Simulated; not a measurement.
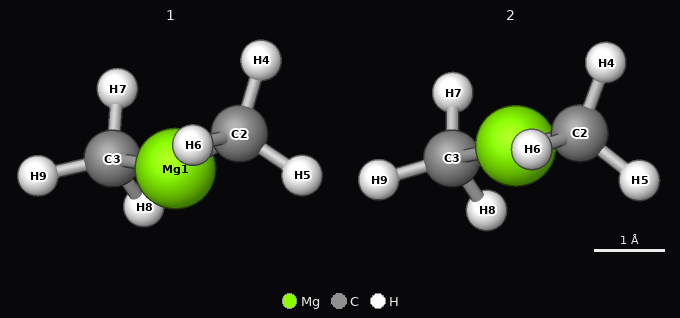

Two geometries of C2H6Mg, drawn at one scale. One is the start of a relaxation, the other its converged end. A ball-and-stick model, seen from a free direction.

The calculation used RKS PBE0-D4/def2-TZVP. (force threshold 0.005 eV/Å; at most 200 steps)

Q: Which geometry has the lower energy?

A: Structure 2 is the relaxed one. It is one of the separated reactants of a reaction. The largest move after the best rigid fit is that of Mg1, 0.33 Å. Largest moves by element: Mg 0.33 Å, H 0.16 Å, C 0.01 Å. Some distances before and after: Mg1–C2 2.100 → 2.087 Å. Bond angles that change, for instance: C2–Mg1–C3 162.2° → 180.0°. After 5 geometry steps the energy has fallen by 1.23 kcal/mol. The largest force component goes from 0.39 to 0.0035 eV/Å.

The PBE0-D4/def2-TZVP relaxation behind this (9 atoms in its input) needed 7 s on 4 threads of virtual AMD Turin. The host was shared, and the program was a development build.
